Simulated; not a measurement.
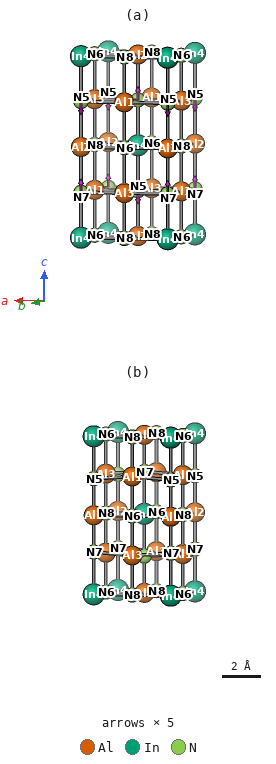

The structure of a crystal of Al$_{3}$InN$_{4}$ (a generated structure, set up in I4/mmm) (coarse preliminary run) before (top) and after (bottom) a relaxation, at one scale. The purple arrows give the displacements (the part carried along by the change of the cell is left out), magnified 5 times.

A ball-and-stick model of the conventional cell (2 times the calculation's cell), seen from a free direction. Lengths and directions refer to the drawn axes.

The calculation used DFT PBE, scalar-relativistic, plane waves, PAW. Settings: plane-wave cutoff 420 eV; k-point mesh 6 × 6 × 6; occupations gaussian; smearing width 0.1 eV; no spin polarisation; cell and atoms relaxed; force threshold 0.04 eV/Å; at most 70 steps.

Describe what moved and what it gained.

Answer. The energy falls by 5.866 eV per cell of the calculation in 6 accepted moves (8 points after the start). The largest force component goes from 0.98 to 0.0017 eV/Å. The pressure goes from −35.50 to −0.05 GPa. At 2 points the geometry stayed and the basis and grid were re-selected for the new cell (energy shift of 23.6 meV per cell of the calculation at most each time). The largest moves relative to the cell, 0.15 Å, are those of N5 and N7. N7 goes along +c. Al and In stay in place. The drawn cell changes as follows: a = b 4.842 → 4.303 Å (−11.1 %), c 9.684 → 8.431 Å (−12.9 %); the volume changes by −31.2 %. Near-neighbour distances that change, for instance: Al2–N5 2.421 → 1.957 Å, Al1–N6 2.421 → 2.108 Å, Al2–N6 2.421 → 2.151 Å, In4–N6 2.421 → 2.151 Å. Among the angles between lasting bonds that change: Al1–N5–Al1 180.0° → 172.0°, N5–Al1–N5 180.0° → 172.0°, Al1–N5–Al2 90.0° → 94.0°. The space group stays I4/mmm (No. 139).

Time and hardware: the PBE cell relaxation behind this (8 atoms in its input) took 53 s (wall time) on one thread of Intel Xeon Platinum 8259CL (Skylake/Cascade Lake), with a peak memory of 0.5 GiB. The command was `dft run input.yaml --threads 1 --pin off --max-ram 2560MiB --backend cpu --events-out ev --progress --plain --runs-dir out`. The host was shared, and the program was a development build.
